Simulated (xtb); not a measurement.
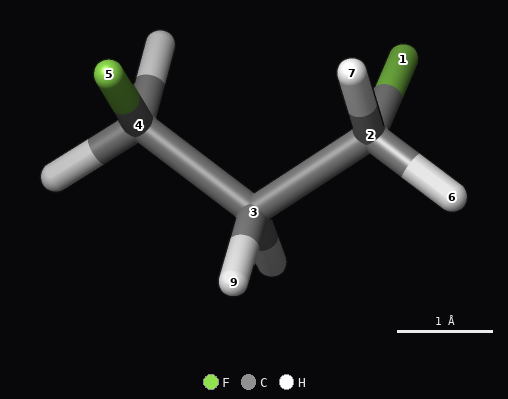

Fig. 1: The structure as given in the input (stick view, seen at a tilt; atoms are numbered from 1 in the order of the input).

## Molecular dynamics, with input and output: C3H6F2

- system: C3H6F2
- method: GFN1-xTB (xtb 6.7.1)

The geometry was optimised with GFN1-xTB.

The input (geom.xyz):
```
11

F     -0.64277500     0.71471300    -1.73005000
C      0.25357100     1.00242400    -0.73294700
C      0.59694500    -0.28935800    -0.00588400
C     -0.61809200    -0.82573700     0.73654900
F     -0.93159500     0.04845400     1.74547600
H      1.13457300     1.44665800    -1.20880700
H     -0.22490800     1.72741300    -0.06563400
H      0.93633900    -1.03446200    -0.72932600
H      1.40357700    -0.09976400     0.70625000
H     -1.49414000    -0.89425500     0.08255900
H     -0.41349600    -1.79610700     1.20181400
```

File detailed.inp:
```
$md
   temp=500
   time=0.2
   step=0.1
   dump=20
   hmass=1
   shake=0
   nvt=false
$end
```

Run on 1 thread of Intel Xeon @ 2.50GHz (Skylake/Cascade Lake), 189 GiB of memory available, shared host.

Launched with:
```bash
xtb --md -I detailed.inp --gfn 1 -- geom.xyz > xtb.out 2> xtb.err
```

Output:
```
* xtb version 6.7.1
   ID    Z sym.   atoms
    1    9 F      1, 5
    2    6 C      2-4
    3    1 H      6-11

           -------------------------------------------------
          |                Calculation Setup                |
           -------------------------------------------------

          program call               : xtb --md -I detailed.inp --gfn 1 -- geom.xyz
          coordinate file            : geom.xyz
          omp threads                :                     1

           -------------------------------------------------
          |                 G F N 1 - x T B                 |
           -------------------------------------------------

      * Hamiltonian:
        H0-scaling (s, p, d)           1.850000    2.250000    2.000000
        zeta-weighting                 0.000000
      * Dispersion:
        s8                             2.400000
        a1                             0.630000
        a2                             5.000000
        s9                             0.000000
      * Repulsion:
        kExp                           1.500000
        rExp                           1.000000
      * Coulomb:
        alpha                          2.000000
        third order                    atomic
        anisotropic                    false
      * Halogen bond correction:
        rad-scale                      1.300000
        damping                        0.440000

          ...................................................
          :                      SETUP                      :
          :.................................................:
          :  # basis functions                  32          :
          :  # atomic orbitals                  32          :
          :  # shells                           22          :
          :  # electrons                        32          :
          :  # halogen bonds                     0          :
          :  max. iterations                   250          :
          :  Hamiltonian                  GFN1-xTB          :
          :  restarted?                      false          :
          :  GBSA solvation                  false          :
          :  PC potential                    false          :
          :  electronic temp.          300.0000000     K    :
          :  accuracy                    1.0000000          :
          :  -> integral cutoff          0.2500000E+02      :
          :  -> integral neglect         0.1000000E-07      :
          :  -> SCF convergence          0.1000000E-05 Eh   :
          :  -> wf. convergence          0.2000000E-04 e    :
          :  Broyden damping             0.4000000          :
          :  net charge                          0          :
          :  unpaired electrons                  0          :
          ...................................................

 iter      E             dE          RMSdq      gap      omega  full diag
   1    -19.9654448 -0.199654E+02  0.704E+00    8.82       0.0  T
   2    -20.0026687 -0.372238E-01  0.424E+00    9.17       1.0  T
   3    -20.0031253 -0.456694E-03  0.797E-01    9.44       1.0  T
   4    -20.0039765 -0.851175E-03  0.866E-02    9.39       1.0  T
   5    -20.0039991 -0.225540E-04  0.668E-02    9.36       1.0  T
   6    -20.0040311 -0.319949E-04  0.622E-03    9.36       4.8  T
   7    -20.0040313 -0.262762E-06  0.694E-04    9.36      43.4  T
   8    -20.0040313 -0.223670E-08  0.286E-04    9.36     105.5  T
   9    -20.0040313 -0.509207E-09  0.205E-05    9.36    1473.7  T
  10    -20.0040313 -0.564881E-12  0.909E-06    9.36    3315.8  T

   *** convergence criteria satisfied after 10 iterations ***

         #    Occupation            Energy/Eh            Energy/eV
      -------------------------------------------------------------
         1        2.0000           -0.8465535             -23.0359
       ...           ...                  ...                  ...
        10        2.0000           -0.5652496             -15.3812
        11        2.0000           -0.5525422             -15.0354
        12        2.0000           -0.5288435             -14.3906
        13        2.0000           -0.5068232             -13.7914
        14        2.0000           -0.4979753             -13.5506
        15        2.0000           -0.4834254             -13.1547
        16        2.0000           -0.4816300             -13.1058 (HOMO)
        17                         -0.1375747              -3.7436 (LUMO)
        18                         -0.1307454              -3.5578
        19                         -0.1164099              -3.1677
        20                         -0.0906425              -2.4665
        21                         -0.0828724              -2.2551
       ...                                ...                  ...
        32                          0.3669630               9.9856
      -------------------------------------------------------------
                  HL-Gap            0.3440553 Eh            9.3622 eV
             Fermi-level           -0.3096024 Eh           -8.4247 eV

 SCC (total)                   0 d,  0 h,  0 min,  0.019 sec
 SCC setup                      ...        0 min,  0.000 sec (  0.895%)
 Dispersion                     ...        0 min,  0.000 sec (  0.390%)
 classical contributions        ...        0 min,  0.000 sec (  0.170%)
 integral evaluation            ...        0 min,  0.005 sec ( 23.267%)
 iterations                     ...        0 min,  0.005 sec ( 24.563%)
 molecular gradient             ...        0 min,  0.009 sec ( 48.173%)
 printout                       ...        0 min,  0.000 sec (  2.406%)

         :::::::::::::::::::::::::::::::::::::::::::::::::::::
         ::                     SUMMARY                     ::
         :::::::::::::::::::::::::::::::::::::::::::::::::::::
         :: total energy             -19.871006745946 Eh    ::
         :: gradient norm              0.000022215182 Eh/a0 ::
         :: HOMO-LUMO gap              9.362221157642 eV    ::
         ::.................................................::
         :: SCC energy               -20.004031338413 Eh    ::
         :: -> electrostatic           0.042373802410 Eh    ::
         :: repulsion energy           0.135778551077 Eh    ::
         :: dispersion energy         -0.002753958610 Eh    ::
         :: halogen bond corr.         0.000000000000 Eh    ::
         :: add. restraining           0.000000000000 Eh    ::
         :: total charge              -0.000000000000 e     ::
         :::::::::::::::::::::::::::::::::::::::::::::::::::::

           -------------------------------------------------
          |                Property Printout                |
           -------------------------------------------------

    * Orbital Energies and Occupations

         #    Occupation            Energy/Eh            Energy/eV
      -------------------------------------------------------------
         1        2.0000           -0.8465535             -23.0359
       ...           ...                  ...                  ...
         4        2.0000           -0.6599170             -17.9573
         5        2.0000           -0.6327198             -17.2172
         6        2.0000           -0.6029714             -16.4077
         7        2.0000           -0.5987042             -16.2916
         8        2.0000           -0.5833917             -15.8749
         9        2.0000           -0.5769924             -15.7008
        10        2.0000           -0.5652496             -15.3812
        11        2.0000           -0.5525422             -15.0354
        12        2.0000           -0.5288435             -14.3906
        13        2.0000           -0.5068232             -13.7914
        14        2.0000           -0.4979753             -13.5506
        15        2.0000           -0.4834254             -13.1547
        16        2.0000           -0.4816300             -13.1058 (HOMO)
        17                         -0.1375747              -3.7436 (LUMO)
        18                         -0.1307454              -3.5578
        19                         -0.1164099              -3.1677
        20                         -0.0906425              -2.4665
        21                         -0.0828724              -2.2551
        22                         -0.0721315              -1.9628
        23                         -0.0256120              -0.6969
        24                         -0.0214823              -0.5846
        25                          0.0840964               2.2884
        26                          0.0910167               2.4767
        27                          0.2368164               6.4441
       ...                                ...                  ...
        32                          0.3669630               9.9856
      -------------------------------------------------------------
                  HL-Gap            0.3440553 Eh            9.3622 eV
             Fermi-level           -0.3096024 Eh           -8.4247 eV

  Mulliken/CM5 charges         n(s)   n(p)   n(d)
     1F    -0.29098 -0.32252   1.825  5.466  0.000
     2C     0.20720  0.12267   1.026  2.767  0.000
     3C    -0.07767 -0.18244   1.035  3.042  0.000
     4C     0.20720  0.12267   1.026  2.767  0.000
     5F    -0.29098 -0.32252   1.825  5.466  0.000
     6H     0.03094  0.08632   0.969  0.000  0.000
     7H     0.04328  0.10052   0.957  0.000  0.000
     8H     0.04840  0.10424   0.952  0.000  0.000
     9H     0.04840  0.10423   0.952  0.000  0.000
    10H     0.04328  0.10052   0.957  0.000  0.000
    11H     0.03094  0.08632   0.969  0.000  0.000

Wiberg/Mayer (AO) data.
largest (>0.10) Wiberg bond orders for each atom

 ---------------------------------------------------------------------------
     #   Z sym  total        # sym  WBO       # sym  WBO       # sym  WBO
 ---------------------------------------------------------------------------
     1   9 F    0.994 --     2 C    0.904
     2   6 C    3.875 --     3 C    1.006     6 H    0.976     7 H    0.974
                             1 F    0.904
     3   6 C    3.997 --     4 C    1.006     2 C    1.006     9 H    0.974
                             8 H    0.974
     4   6 C    3.875 --     3 C    1.006    11 H    0.976    10 H    0.974
                             5 F    0.904
     5   9 F    0.994 --     4 C    0.904
     6   1 H    1.017 --     2 C    0.976
     7   1 H    1.017 --     2 C    0.974
     8   1 H    1.004 --     3 C    0.974
     9   1 H    1.004 --     3 C    0.974
    10   1 H    1.017 --     4 C    0.974
    11   1 H    1.017 --     4 C    0.976
 ---------------------------------------------------------------------------

Topologies differ in total number of bonds
Writing topology from bond orders to xtbtopo.mol

 dipole moment from electron density (au)
     X       Y       Z
   0.8095  -0.3924  -0.0079  total (Debye):    2.287

           -------------------------------------------------
          | TOTAL ENERGY              -19.871006745946 Eh   |
          | GRADIENT NORM               0.000022215182 Eh/α |
          | HOMO-LUMO GAP               9.362221157642 eV   |
           -------------------------------------------------
           -------------------------------------------------
          |               Molecular Dynamics                |
           -------------------------------------------------
 trajectories on xtb.trj or xtb.trj.<n>

 MD time /ps        :    0.20
 dt /fs             :    0.10
 SCC accuracy       :    2.00
 temperature /K     :  500.00
 max steps          :  2000
 block length (av.) :  5000
 dumpstep(trj) /fs  :   20.00   200
 dumpstep(coords)/fs: 1000.00 10000
 H atoms mass (amu) :     1
 # deg. of freedom  :    33
 SHAKE off
         time (ps)    <Epot>      Ekin   <T>   T     Etot       error
      0    0.00      0.00000   0.1378    0.    0.   -19.73325   -0.0000
    200    0.02    -19.71252   0.0401 1088.  768.   -19.75416    0.0003
    400    0.04    -19.76388   0.0483 1132.  923.   -19.75479    0.0009
    600    0.06    -19.77864   0.0542 1101. 1037.   -19.75317   -0.0008
    800    0.08    -19.78815   0.0610 1125. 1167.   -19.75386   -0.0001
   1000    0.10    -19.79151   0.0659 1095. 1261.   -19.75490    0.0009
   1200    0.12    -19.79556   0.0536 1110. 1025.   -19.75537    0.0014
   1400    0.14    -19.79796   0.0548 1111. 1048.   -19.75343   -0.0006
   1600    0.16    -19.79960   0.0608 1109. 1164.   -19.75399   -0.0000
   1800    0.18    -19.80071   0.0751 1103. 1437.   -19.75311   -0.0009
 average properties
 Epot               :  -19.801617554207336
 Epot (accurate SCC):  -19.811365780733521
 Ekin               :   5.7470982786758669E-002
 Etot               :  -19.744146571420579
 T                  :   1099.8738254853249
 normal exit of md()

------------------------------------------------------------------------
------------------------------------------------------------------------
 total:
 *  cpu-time:     0 d,  0 h,  0 min, 22.783 sec
 * ratio c/w:     1.000 speedup
 SCF:
 *  cpu-time:     0 d,  0 h,  0 min,  0.019 sec
 * ratio c/w:     0.981 speedup
 MD:
 *  cpu-time:     0 d,  0 h,  0 min, 22.750 sec
 * ratio c/w:     1.000 speedup
```

Trajectory as extended XYZ (Å, eV, eV/Å), 10 frames, from step=0 to step=9:
```
11
Properties=species:S:1:pos:R:3 step=0 time_fs=0.0 energy=-540.71764
F    -0.6428    0.7147   -1.7301
C     0.2536    1.0024   -0.7329
C     0.5969   -0.2894   -0.0059
C    -0.6181   -0.8257    0.7366
F    -0.9316    0.0485    1.7455
H     1.1346    1.4467   -1.2088
H    -0.2249    1.7274   -0.0656
H     0.9363   -1.0345   -0.7293
H     1.4036   -0.0998    0.7063
H    -1.4941   -0.8943    0.0826
H    -0.4135   -1.7961    1.2018
11
Properties=species:S:1:pos:R:3 step=1 time_fs=20.0 energy=-538.63073
F    -0.6119    0.7293   -1.8129
C     0.3050    1.0852   -0.7984
C     0.4524   -0.2266   -0.0018
C    -0.6726   -0.9242    0.8171
F    -0.8634    0.0468    1.7797
H     1.3431    1.2479   -0.9492
H    -0.3406    1.6474   -0.1188
H     0.8765   -0.8473   -0.6205
H     1.1522   -0.1799    0.9580
H    -1.4395   -1.3444    0.2088
H    -0.3629   -1.9265    1.1340
11
Properties=species:S:1:pos:R:3 step=2 time_fs=40.0 energy=-538.86832
F    -0.5546    0.7894   -1.9093
C     0.1316    0.9962   -0.7819
C     0.5947   -0.2934   -0.0459
C    -0.6035   -0.7693    0.8629
F    -0.9353   -0.0107    1.8997
H     1.1876    1.1599   -1.2147
H    -0.4267    1.6982   -0.0102
H     0.8958   -1.1897   -0.7891
H     1.5526   -0.1871    0.6819
H    -1.5453   -0.9789    0.1692
H    -0.6137   -1.9439    1.1086
11
Properties=species:S:1:pos:R:3 step=3 time_fs=60.0 energy=-538.98512
F    -0.5390    0.7744   -1.9550
C     0.2141    0.9869   -0.7514
C     0.5626   -0.2988   -0.0721
C    -0.6180   -0.7443    0.7665
F    -0.9385   -0.0227    2.0023
H     0.8778    1.8078   -1.2338
H    -0.5846    1.3876   -0.0646
H     0.7628   -1.3381   -0.7811
H     1.5242   -0.2250    0.4699
H    -1.7338   -0.8311    0.3727
H    -0.4634   -1.8543    1.2099
11
Properties=species:S:1:pos:R:3 step=4 time_fs=80.0 energy=-539.18981
F    -0.4609    0.7068   -1.9325
C     0.1633    1.0914   -0.7235
C     0.3297   -0.2206    0.0125
C    -0.6767   -0.8925    0.7880
F    -0.7925   -0.0358    1.9090
H     1.0678    1.5653   -1.1140
H    -0.4234    1.9180   -0.5242
H     0.6754   -0.8858   -0.8224
H     1.1808   -0.0337    0.4613
H    -1.6819   -0.6973    0.4347
H    -0.5807   -1.8007    1.2719
11
Properties=species:S:1:pos:R:3 step=5 time_fs=100.0 energy=-539.35069
F    -0.4277    0.7021   -1.9543
C     0.0913    1.0913   -0.7893
C     0.4188   -0.2325   -0.0348
C    -0.8446   -0.8182    0.8247
F    -0.7336   -0.0704    1.9289
H     0.9959    1.6700   -0.8634
H    -0.5357    1.7744   -0.2120
H     0.8568   -0.8471   -0.6431
H     1.0956   -0.0394    0.8541
H    -1.7800   -0.8312    0.4166
H    -0.3338   -1.6611    1.1086
11
Properties=species:S:1:pos:R:3 step=6 time_fs=120.0 energy=-539.02864
F    -0.4418    0.7325   -2.0583
C     0.0068    1.0104   -0.7840
C     0.5547   -0.2481   -0.0364
C    -0.7144   -0.7054    0.8222
F    -0.8171   -0.0935    2.0643
H     0.8396    1.7107   -0.7366
H    -0.6565    1.4444    0.0245
H     0.5710   -1.0520   -0.8003
H     1.4849   -0.2510    0.7128
H    -1.4184   -0.2493    0.1499
H    -0.8492   -1.8745    0.6990
11
Properties=species:S:1:pos:R:3 step=7 time_fs=140.0 energy=-539.00813
F    -0.4180    0.7147   -2.0287
C     0.1174    1.0537   -0.8288
C     0.3919   -0.1964   -0.0988
C    -0.7001   -0.7145    0.8599
F    -0.8164   -0.1251    2.0909
H     1.0875    1.6735   -0.9908
H    -0.7276    1.6639   -0.1495
H     0.6053   -1.1422   -0.8729
H     1.2487    0.0731    0.6893
H    -1.7400   -0.6831    0.2102
H    -0.5137   -1.9484    0.9327
11
Properties=species:S:1:pos:R:3 step=8 time_fs=160.0 energy=-539.18900
F    -0.4171    0.7191   -2.0524
C     0.1704    1.1658   -0.8417
C     0.3172   -0.1466    0.0697
C    -0.7988   -0.8521    0.8917
F    -0.7509   -0.1365    2.0032
H     1.1737    1.3867   -1.2845
H    -0.4703    1.9878   -0.7798
H     0.5707   -0.8708   -0.8146
H     1.1190    0.0156    0.7593
H    -1.8490   -1.2200    0.5700
H    -0.3974   -1.8210    1.2314
11
Properties=species:S:1:pos:R:3 step=9 time_fs=180.0 energy=-539.55290
F    -0.4381    0.7553   -2.0418
C     0.1384    1.0256   -0.8298
C     0.3840   -0.2098   -0.0451
C    -0.6864   -0.7915    0.8118
F    -0.8259   -0.1134    2.0886
H     1.0329    1.4802   -1.2196
H    -0.5323    1.6343   -0.2833
H     0.9285   -0.8968   -0.5267
H     1.0377    0.2618    0.5780
H    -1.6692   -0.6438    0.4651
H    -0.5954   -1.7679    1.0400
```

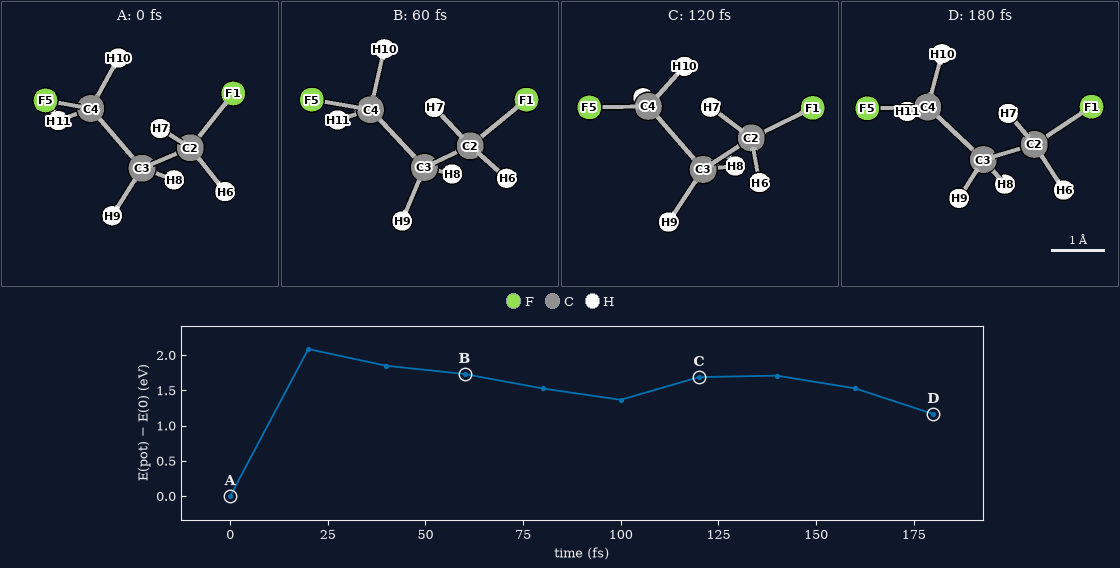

Fig. 2: Frames of the molecular dynamics (ball-and-stick, seen at a tilt) above the curves, on which the letters mark them. The trajectory kept here has 10 frames over 180 fs. The potential energy ends 1.165 eV above its first value. After an unweighted best fit of the last frame on the first, the root-mean-square displacement is 0.29 Å, and F5 has moved furthest (0.50 Å).

Key numbers:

- outcome: finished
- trajectory: 10 frames kept, 180 fs
- electrons treated: 32
- potential energy (first step): −19.871007 hartree
- dispersion energy (first step): −0.002754 hartree
- basis functions (first step): 32
- wall time: 23 s
- peak memory: 0.072 GiB

So short a trajectory is not equilibrated.
